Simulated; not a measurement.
**Ti6ClO12: geometry relaxation (part 4 of 5)**

Continued. System: Ti6ClO12 (slab, 19 atoms in the cell). Method: DFT PBE+D3(BJ), scalar-relativistic, plane waves, PAW, spin-polarised; cutoff 420 eV, 9×4×1 k-mesh, Gaussian smearing of 0.05 eV, collinear spins. The structure derives from an entry of the Crystallography Open Database. The input holds or restrains some coordinates.

Geometry of the input (Å; fractional positions):
```
2.9543  0.0000  0.0000
0.0000  6.5169  0.0000
0.0000  0.0000  28.0666
O  0.0000  0.0000  0.3029
Ti 0.0000  0.5000  0.3483
Ti 0.5000  0.0000  0.3483
O  0.5000  0.3044  0.3483
O  0.5000  0.6956  0.3483
O  0.0000  0.0000  0.3937
O  0.0000  0.5000  0.4189
Ti 0.0000  0.0000  0.4661
Ti 0.5000  0.5000  0.4626
O  0.5000  0.7979  0.4641
O  0.5000  0.2021  0.4641
O  0.0000  0.5000  0.5100
O  0.0000  0.0000  0.5336
Ti 0.0000  0.5000  0.5750
Ti 0.5000  0.0000  0.5862
O  0.5000  0.3135  0.5863
O  0.5000  0.6865  0.5863
O  0.0000  0.0000  0.6248
Cl 0.5000  0.3135  0.6468
```

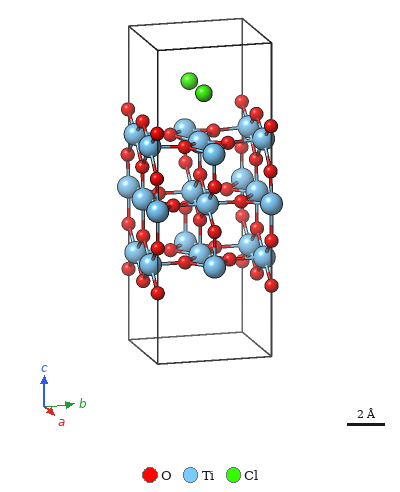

Figure 1. The geometry at step 9 of the log (ball-and-stick view of the 2 × 1 repeat of the cell, with the vacuum cut short, seen slightly off an axis).

## Output, continued
```
  k-point 0 ↑: bands = ["-59.1457", "-58.6179", "-58.3993", "-57.9885", "-57.5023", "-57.4092", "-35.4426", "-35.3572", "-35.1881", "-34.9299", "-34.8167", "-34.7905", "-34.7269", "-34.6474", "-34.4610", "-34.2784", "-34.1761", "-34.1299", "-33.7973", "-33.7936", "-33.7858", "-33.6378", "-33.5679", "-33.4295", "-19.7952", "-19.5058", "-19.0549", "-18.8799", "-18.5501", "-18.3191", "-17.9813", "-17.8341", "-17.8256", "-17.7134", "-17.0796", "-16.5426", "-14.6180", "-7.3979", "-7.2473", "-6.9070", "-6.8598", "-6.1775", "-5.8254", "-5.7791", "-5.6243", "-5.4810", "-5.2924", "-5.1044", "-5.0745", "-4.7861", "-4.4836", "-4.2713", "-4.1827", "-4.1256", "-4.0348", "-3.9892", "-3.9202", "-3.7716", "-3.6601", "-3.2948", "-3.2735", "-3.2207", "-2.9542", "-2.9194", "-2.7493", "-2.6013", "-2.3672", "-2.2197", "-2.1440", "-2.1281", "-1.7739", "-1.5999", "-1.5895", "-1.5105", "-1.4837", "-0.2119", "-0.1316", "0.1750", "0.2976", "0.6663", "0.7338", "0.9040", "0.9808", "1.3749", "1.4538", "1.5924", "1.6775", "1.7400", "1.9383", "2.0456", "2.1995", "2.4401", "2.6490", "3.0778", "3.1015"]
  k-point 1 ↑: bands = ["-59.1457", "-58.6179", "-58.3993", "-57.9885", "-57.5023", "-57.4092", "-35.4425", "-35.3553", "-35.1881", "-34.9299", "-34.8106", "-34.7905", "-34.7270", "-34.6443", "-34.4610", "-34.2854", "-34.1761", "-34.1300", "-33.8002", "-33.7975", "-33.7857", "-33.6378", "-33.5680", "-33.4295", "-19.7288", "-19.4195", "-18.9637", "-18.8453", "-18.5499", "-18.4778", "-18.0976", "-17.9415", "-17.8281", "-17.6898", "-17.0771", "-16.5409", "-14.6181", "-7.2653", "-7.0836", "-6.6135", "-6.5989", "-6.0244", "-5.7886", "-5.7779", "-5.6110", "-5.3226", "-5.2588", "-5.1223", "-5.0179", "-4.8572", "-4.5568", "-4.4833", "-4.4379", "-4.3240", "-4.1805", "-4.1349", "-3.9151", "-3.7507", "-3.7308", "-3.4947", "-3.3577", "-3.0372", "-3.0253", "-2.9566", "-2.9428", "-2.7777", "-2.4618", "-2.3070", "-2.1675", "-2.1572", "-2.0380", "-1.7078", "-1.6553", "-1.5508", "-1.5171", "-0.2122", "-0.0528", "0.2985", "0.3397", "0.9658", "1.0142", "1.0673", "1.1219", "1.3488", "1.5344", "1.6433", "1.9254", "1.9545", "2.0069", "2.0418", "2.2358", "2.4666", "2.4950", "2.9738", "3.0897"]
  k-point 2 ↑: bands = ["-59.1456", "-58.6179", "-58.3993", "-57.9885", "-57.5023", "-57.4092", "-35.4425", "-35.3534", "-35.1881", "-34.9298", "-34.8043", "-34.7904", "-34.7270", "-34.6411", "-34.4609", "-34.2926", "-34.1761", "-34.1301", "-33.8032", "-33.8014", "-33.7857", "-33.6378", "-33.5680", "-33.4295", "-19.6601", "-19.2893", "-18.8413", "-18.8356", "-18.6473", "-18.5152", "-18.2493", "-18.0978", "-17.8121", "-17.6749", "-17.0751", "-16.5394", "-14.6182", "-7.2572", "-6.7010", "-6.2730", "-6.2050", "-5.8288", "-5.7791", "-5.7472", "-5.5589", "-5.2268", "-5.2234", "-4.9973", "-4.9560", "-4.8848", "-4.8608", "-4.7654", "-4.6395", "-4.5763", "-4.4831", "-4.1776", "-4.1043", "-3.9634", "-3.7166", "-3.6819", "-3.4284", "-3.1944", "-3.0656", "-3.0197", "-2.9414", "-2.6173", "-2.4986", "-2.4648", "-2.2685", "-2.2005", "-2.0695", "-1.7515", "-1.7382", "-1.5752", "-1.5445", "-0.2124", "-0.0293", "0.2986", "0.4862", "1.1565", "1.2033", "1.2269", "1.2357", "1.4580", "1.6392", "1.7333", "1.9660", "2.0301", "2.2196", "2.2334", "2.2629", "2.3184", "2.5404", "2.8415", "3.0276"]
  k-point 14 ↓: bands = ["-59.1082", "-58.5781", "-58.3592", "-57.9506", "-57.4604", "-57.3851", "-35.6272", "-35.4152", "-35.2524", "-35.2313", "-34.9229", "-34.8080", "-34.7855", "-34.7055", "-34.5417", "-34.5368", "-34.1924", "-34.1468", "-34.0585", "-33.8890", "-33.7762", "-33.7627", "-33.6844", "-33.5511", "-19.0694", "-19.0468", "-18.6751", "-18.4977", "-18.4362", "-18.3861", "-17.8562", "-17.8374", "-17.6355", "-17.3813", "-16.9941", "-16.3522", "-13.6063", "-6.6677", "-6.6049", "-6.5633", "-6.1131", "-6.0531", "-5.8458", "-5.8424", "-5.6798", "-5.6064", "-5.4885", "-5.1703", "-4.9811", "-4.8485", "-4.7819", "-4.6216", "-4.5483", "-4.1119", "-4.0689", "-4.0223", "-3.9794", "-3.9662", "-3.9245", "-3.6688", "-3.6188", "-3.4943", "-3.4097", "-3.3006", "-3.0806", "-2.9462", "-2.7297", "-2.5775", "-2.3671", "-2.3295", "-2.2966", "-2.2088", "-1.8466", "-1.6178", "-1.4142", "-1.2752", "-0.0574", "0.3825", "0.6664", "0.9347", "0.9676", "1.0044", "1.3335", "1.5843", "1.6866", "1.8003", "1.9033", "2.1092", "2.3866", "2.3965", "2.4506", "2.6941", "2.7309", "2.7547", "2.8408"]
--- Relaxed structure (23 steps of the walk, 20 accepted, 0 SCFs on fresh bases) ---
  F+E_penalty+E_count = -22911.90800023 eV   max|allowed force component| = 8.964e-3 eV/Å
  atoms:
    - { symbol: O, position: [0.0, 0.0, 0.3028505634] }
    - { symbol: Ti, position: [0.0, 0.5, 0.34827313400000004] }
    - { symbol: Ti, position: [0.5, 0.0, 0.34827313400000004] }
    - { symbol: O, position: [0.5, 0.3043772929, 0.34827313400000004] }
    - { symbol: O, position: [0.5, 0.6956227071000001, 0.34827313400000004] }
    - { symbol: O, position: [0.0, 0.0, 0.3936957046] }
    - { symbol: O, position: [0.0, 0.5, 0.41894795130000007] }
    - { symbol: Ti, position: [1.9225557196410244e-18, 0.013714406509628126, 0.4678732537654456] }
    - { symbol: Ti, position: [0.5, 0.5162803552918259, 0.46339623585401984] }
    - { symbol: O, position: [0.5, 0.8000578490722935, 0.4640326929351499] }
    - { symbol: O, position: [0.5, 0.20160286959460522, 0.46433507728037954] }
    - { symbol: O, position: [-3.1278299695004325e-21, 0.501051196318651, 0.5099770143420076] }
    - { symbol: O, position: [1.957821356696263e-19, -2.5544506007798872e-5, 0.5338225551891986] }
    - { symbol: Ti, position: [1.0044016998414768e-18, 0.499621691887341, 0.5759426865770257] }
    - { symbol: Ti, position: [0.5, -0.0005744140729245361, 0.5872020466316428] }
    - { symbol: O, position: [0.5, 0.31079543135142174, 0.5837261492478889] }
    - { symbol: O, position: [0.5, 0.6886675912936004, 0.5839500367908353] }
    - { symbol: O, position: [4.894334510190283e-19, 1.714231973212963e-5, 0.6252185160710995] }
    - { symbol: Cl, position: [0.5, 0.500891738267384, 0.6917577344513142] }
--- Löwdin populations: 19 sites ---
  site symbol       q [e]    m [muB]
     0      O      6.6206     0.1204
     1     Ti     10.5849    -0.0020
     2     Ti     10.6836    -0.0220
     3      O      6.6356     0.0006
     4      O      6.6369     0.0005
     5      O      6.6940     0.0441
     6      O      6.5975     0.0005
     7     Ti     10.6492    -0.0024
     8     Ti     10.6430    -0.0007
     9      O      6.6292     0.0046
    10      O      6.6457     0.0041
    11      O      6.6102     0.0006
    12      O      6.6799     0.0104
    13     Ti     10.6152    -0.0011
    14     Ti     10.6644    -0.0014
    15      O      6.6503     0.0019
    16      O      6.6510     0.0022
    17      O      6.5064     0.0045
    18     Cl      7.1007     0.1698
  spilling = 0.003324 (of n_electrons = 151.000000)
```

## Trajectory as extended XYZ (Å, eV, eV/Å), 12 of the 23 frames kept, from step=1 to step=23
```
19
Lattice="2.9543 0.0000 0.0000 0.0000 6.5169 0.0000 0.0000 0.0000 28.0666" Properties=species:S:1:pos:R:3:forces:R:3 step=1 energy=-22908.91837
O     0.0000    0.0000    8.5000    0.0000   0.0004   1.8745
Ti    0.0000    3.2585    9.7749    0.0000  -0.0004   2.2973
Ti    1.4771    0.0000    9.7749    0.0000  -0.0015  -3.2650
O     1.4771    1.9836    9.7749    0.0000   1.8991  -0.7202
O     1.4771    4.5333    9.7749    0.0000  -1.8978  -0.7211
O     0.0000    0.0000   11.0497    0.0000   0.0053   1.8719
O     0.0000    3.2585   11.7585    0.0000   0.0023  -1.1348
Ti    0.0000    0.0000   13.0805    0.0000  -0.0495  -1.0170
Ti    1.4771    3.2585   12.9845    0.0000   0.0521  -0.6307
O     1.4771    5.1997   13.0255    0.0000   0.2660   0.1744
O     1.4771    1.3173   13.0255    0.0000  -0.2499   0.1924
O     0.0000    3.2585   14.3134    0.0000  -0.1894   0.6428
O     0.0000    0.0000   14.9774    0.0000   0.3011   0.8880
Ti    0.0000    3.2585   16.1381    0.0000   2.9585  -0.8445
Ti    1.4771    0.0000   16.4529    0.0000  -2.4109  -0.8954
O     1.4771    2.0428   16.4553    0.0000  -1.4879  -4.1954
O     1.4771    4.4741   16.4553    0.0000   0.1384  -0.1256
O     0.0000    0.0000   17.5348    0.0000  -0.9518  -0.4473
Cl    1.4771    2.0428   18.1548    0.0000   1.6157   6.0559
19
Lattice="2.9543 0.0000 0.0000 0.0000 6.5169 0.0000 0.0000 0.0000 28.0666" Properties=species:S:1:pos:R:3:forces:R:3 step=3 energy=-22910.57203
O     0.0000    0.0000    8.5000    0.0000  -0.0003   1.8885
Ti    0.0000    3.2585    9.7749    0.0000  -0.0002   2.1809
Ti    1.4771    0.0000    9.7749    0.0000   0.0006  -3.3527
O     1.4771    1.9836    9.7749    0.0000   1.8744  -0.7006
O     1.4771    4.5333    9.7749    0.0000  -1.8746  -0.7005
O     0.0000    0.0000   11.0497    0.0000  -0.0171   1.6294
O     0.0000    3.2585   11.7585    0.0000   0.0119  -1.2125
Ti    0.0000   -0.0009   13.0487    0.0000   0.0640   0.2961
Ti    1.4771    3.2544   12.9671    0.0000  -0.0504   0.1431
O     1.4771    5.2043   13.0433    0.0000  -0.1852  -0.0614
O     1.4771    1.3069   13.0302    0.0000   0.1251  -0.1216
O     0.0000    3.2300   14.3288    0.0000   0.0497  -0.0880
O     0.0000    0.0223   14.9793    0.0000  -0.1720  -0.3817
Ti    0.0000    3.3107   16.1287    0.0000  -0.8306   0.7634
Ti    1.4771   -0.1044   16.4125    0.0000   0.8006   0.1954
O     1.4771    1.9834   16.5059    0.0000  -0.1273  -2.8747
O     1.4771    4.4611   16.4003    0.0000  -0.3902  -0.3955
O     0.0000   -0.1131   17.4958    0.0000  -0.1591  -0.1074
Cl    1.4771    2.2965   18.4474    0.0000   0.8808   2.8995
19
Lattice="2.9543 0.0000 0.0000 0.0000 6.5169 0.0000 0.0000 0.0000 28.0666" Properties=species:S:1:pos:R:3:forces:R:3 step=5 energy=-22911.55165
O     0.0000    0.0000    8.5000    0.0000   0.0010   1.6887
Ti    0.0000    3.2585    9.7749    0.0000   0.0043   2.7478
Ti    1.4771    0.0000    9.7749    0.0000   0.0021  -2.7606
O     1.4771    1.9836    9.7749    0.0000   1.9037  -0.8255
O     1.4771    4.5333    9.7749    0.0000  -1.9106  -0.8270
O     0.0000    0.0000   11.0497    0.0000  -0.0414   0.9796
O     0.0000    3.2585   11.7585    0.0000  -0.0275  -1.4916
Ti    0.0000   -0.0041   13.0623    0.0000  -0.0914   0.5806
Ti    1.4771    3.2482   12.9854    0.0000   0.0782   0.6784
O     1.4771    5.1830   13.0211    0.0000   0.2013  -0.1614
O     1.4771    1.3144   13.0074    0.0000  -0.1822  -0.0609
O     0.0000    3.2431   14.3365    0.0000   0.0566  -0.7924
O     0.0000   -0.0241   14.9443    0.0000  -0.1176  -0.2281
Ti    0.0000    3.2267   16.1663    0.0000   0.2274  -0.1174
Ti    1.4771   -0.0448   16.4171    0.0000  -0.2258  -0.0688
O     1.4771    1.9602   16.2407    0.0000  -0.5514   0.0081
O     1.4771    4.4281   16.3413    0.0000   0.1934   0.0858
O     0.0000   -0.1235   17.4927    0.0000   0.2276  -0.0579
Cl    1.4771    2.4927   18.7875    0.0000   0.2523   0.6237
19
Lattice="2.9543 0.0000 0.0000 0.0000 6.5169 0.0000 0.0000 0.0000 28.0666" Properties=species:S:1:pos:R:3:forces:R:3 step=7 energy=-22911.81368
O     0.0000    0.0000    8.5000    0.0000   0.0017   1.5155
Ti    0.0000    3.2585    9.7749    0.0000   0.0081   3.0365
Ti    1.4771    0.0000    9.7749    0.0000   0.0024  -2.2179
O     1.4771    1.9836    9.7749    0.0000   1.8237  -0.8924
O     1.4771    4.5333    9.7749    0.0000  -1.8352  -0.8964
O     0.0000    0.0000   11.0497    0.0000  -0.0285   0.5281
O     0.0000    3.2585   11.7585    0.0000  -0.0789  -1.6909
Ti    0.0000   -0.0116   13.0873    0.0000  -0.0649   0.3118
Ti    1.4771    3.2487   13.0023    0.0000   0.0543   0.2133
O     1.4771    5.1847   12.9900    0.0000   0.1934  -0.0676
O     1.4771    1.3062   13.0095    0.0000  -0.1669   0.0295
O     0.0000    3.2575   14.3028    0.0000   0.0240  -0.2061
O     0.0000   -0.0849   14.9364    0.0000  -0.0326  -0.0232
Ti    0.0000    3.1862   16.1552    0.0000   0.0571  -0.2353
Ti    1.4771   -0.0510   16.4209    0.0000  -0.2417   0.0022
O     1.4771    1.9194   16.1959    0.0000   0.1070   0.2690
O     1.4771    4.4055   16.3391    0.0000   0.0087   0.2297
O     0.0000   -0.0691   17.4970    0.0000   0.0541  -0.0736
Cl    1.4771    2.7067   19.1116    0.0000   0.1146   0.1682
19
Lattice="2.9543 0.0000 0.0000 0.0000 6.5169 0.0000 0.0000 0.0000 28.0666" Properties=species:S:1:pos:R:3:forces:R:3 step=9 energy=-22911.89268
O     0.0000    0.0000    8.5000    0.0000   0.0003   1.4358
Ti    0.0000    3.2585    9.7749    0.0000   0.0037   2.9407
Ti    1.4771    0.0000    9.7749    0.0000   0.0001  -1.9531
O     1.4771    1.9836    9.7749    0.0000   1.8765  -0.8921
O     1.4771    4.5333    9.7749    0.0000  -1.8811  -0.8943
O     0.0000    0.0000   11.0497    0.0000   0.0076   0.7081
O     0.0000    3.2585   11.7585    0.0000  -0.0516  -1.3058
Ti    0.0000   -0.0039   13.1450    0.0000  -0.0116  -0.1275
Ti    1.4771    3.2595   13.0140    0.0000   0.0227  -0.0700
O     1.4771    5.2007   13.0165    0.0000   0.0021   0.0274
O     1.4771    1.3074   13.0432    0.0000  -0.0133   0.0243
O     0.0000    3.2646   14.3176    0.0000  -0.0112  -0.0042
O     0.0000   -0.0520   14.9866    0.0000  -0.0056   0.0433
Ti    0.0000    3.2152   16.1738    0.0000   0.0104  -0.0671
Ti    1.4771   -0.0402   16.4841    0.0000  -0.0538   0.0156
O     1.4771    1.9683   16.3254    0.0000   0.0746   0.0623
O     1.4771    4.4423   16.3959    0.0000   0.0119   0.0281
O     0.0000   -0.0314   17.5527    0.0000  -0.0009  -0.0329
Cl    1.4771    3.0604   19.2964    0.0000   0.0194   0.0615
19
Lattice="2.9543 0.0000 0.0000 0.0000 6.5169 0.0000 0.0000 0.0000 28.0666" Properties=species:S:1:pos:R:3:forces:R:3 step=11 energy=-22911.90215
O     0.0000    0.0000    8.5000    0.0000  -0.0004   1.4695
Ti    0.0000    3.2585    9.7749    0.0000  -0.0009   2.8863
Ti    1.4771    0.0000    9.7749    0.0000   0.0008  -2.0669
O     1.4771    1.9836    9.7749    0.0000   1.8919  -0.8794
O     1.4771    4.5333    9.7749    0.0000  -1.8921  -0.8797
O     0.0000    0.0000   11.0497    0.0000  -0.0019   0.7887
O     0.0000    3.2585   11.7585    0.0000  -0.0078  -1.3263
Ti    0.0000    0.0043   13.1359    0.0000   0.0225  -0.0495
Ti    1.4771    3.2655   13.0089    0.0000  -0.0018  -0.0252
O     1.4771    5.2032   13.0290    0.0000  -0.0005   0.0016
O     1.4771    1.3116   13.0323    0.0000  -0.0111   0.0051
O     0.0000    3.2594   14.3153    0.0000  -0.0039   0.0420
O     0.0000   -0.0066   14.9847    0.0000  -0.0024   0.0390
Ti    0.0000    3.2520   16.1692    0.0000   0.0037  -0.0112
Ti    1.4771   -0.0067   16.4836    0.0000  -0.0015  -0.0283
O     1.4771    2.0201   16.3819    0.0000  -0.0067   0.0006
O     1.4771    4.4833   16.3909    0.0000   0.0081   0.0004
O     0.0000   -0.0041   17.5486    0.0000  -0.0004   0.0306
Cl    1.4771    3.2220   19.4052    0.0000   0.0042   0.0026
19
Lattice="2.9543 0.0000 0.0000 0.0000 6.5169 0.0000 0.0000 0.0000 28.0666" Properties=species:S:1:pos:R:3:forces:R:3 step=13 energy=-22911.90240
O     0.0000    0.0000    8.5000    0.0000  -0.0005   1.4771
Ti    0.0000    3.2585    9.7749    0.0000  -0.0012   2.8787
Ti    1.4771    0.0000    9.7749    0.0000   0.0008  -2.0905
O     1.4771    1.9836    9.7749    0.0000   1.8937  -0.8772
O     1.4771    4.5333    9.7749    0.0000  -1.8936  -0.8775
O     0.0000    0.0000   11.0497    0.0000  -0.0010   0.8043
O     0.0000    3.2585   11.7585    0.0000  -0.0014  -1.3186
Ti    0.0000    0.0072   13.1338    0.0000   0.0123   0.0005
Ti    1.4771    3.2675   13.0085    0.0000   0.0090   0.0038
O     1.4771    5.2044   13.0301    0.0000  -0.0072  -0.0014
O     1.4771    1.3128   13.0309    0.0000  -0.0082   0.0015
O     0.0000    3.2594   14.3171    0.0000  -0.0029  -0.0036
O     0.0000   -0.0009   14.9858    0.0000   0.0023  -0.0038
Ti    0.0000    3.2579   16.1699    0.0000   0.0011   0.0053
Ti    1.4771   -0.0012   16.4836    0.0000   0.0034   0.0077
O     1.4771    2.0269   16.3885    0.0000  -0.0021  -0.0017
O     1.4771    4.4900   16.3897    0.0000  -0.0050  -0.0007
O     0.0000    0.0002   17.5506    0.0000   0.0001  -0.0029
Cl    1.4771    3.2561   19.4160    0.0000   0.0002  -0.0011
19
Lattice="2.9543 0.0000 0.0000 0.0000 6.5169 0.0000 0.0000 0.0000 28.0666" Properties=species:S:1:pos:R:3:forces:R:3 step=15 energy=-22911.90246
O     0.0000    0.0000    8.5000    0.0000  -0.0007   1.4749
Ti    0.0000    3.2585    9.7749    0.0000  -0.0014   2.8830
Ti    1.4771    0.0000    9.7749    0.0000   0.0010  -2.0838
O     1.4771    1.9836    9.7749    0.0000   1.8927  -0.8780
O     1.4771    4.5333    9.7749    0.0000  -1.8925  -0.8785
O     0.0000    0.0000   11.0497    0.0000   0.0003   0.8005
O     0.0000    3.2585   11.7585    0.0000  -0.0007  -1.3173
Ti    0.0000    0.0103   13.1344    0.0000   0.0112  -0.0058
Ti    1.4771    3.2707   13.0089    0.0000   0.0164  -0.0053
O     1.4771    5.2051   13.0301    0.0000  -0.0120   0.0010
O     1.4771    1.3133   13.0316    0.0000  -0.0119  -0.0018
O     0.0000    3.2594   14.3169    0.0000  -0.0013   0.0114
O     0.0000    0.0003   14.9858    0.0000  -0.0037   0.0094
Ti    0.0000    3.2579   16.1704    0.0000   0.0004  -0.0068
Ti    1.4771   -0.0005   16.4843    0.0000  -0.0011  -0.0113
O     1.4771    2.0263   16.3884    0.0000  -0.0014   0.0015
O     1.4771    4.4893   16.3892    0.0000   0.0063  -0.0004
O     0.0000   -0.0003   17.5507    0.0000  -0.0007   0.0071
Cl    1.4771    3.2618   19.4130    0.0000  -0.0010   0.0001
```

Run time: a run of the PBE+D3(BJ) relaxation behind this (19 atoms in its input) took 18 min of wall time on 4 threads of Intel Xeon 6975P-C (Granite Rapids), with a peak memory of 2.3 GiB. Launch command: `dft run input.yaml --threads 4 --pin off --max-ram 10240MiB --backend cpu --events-out ev --progress --plain --runs-dir out`. The host was shared, and the program was a development build.
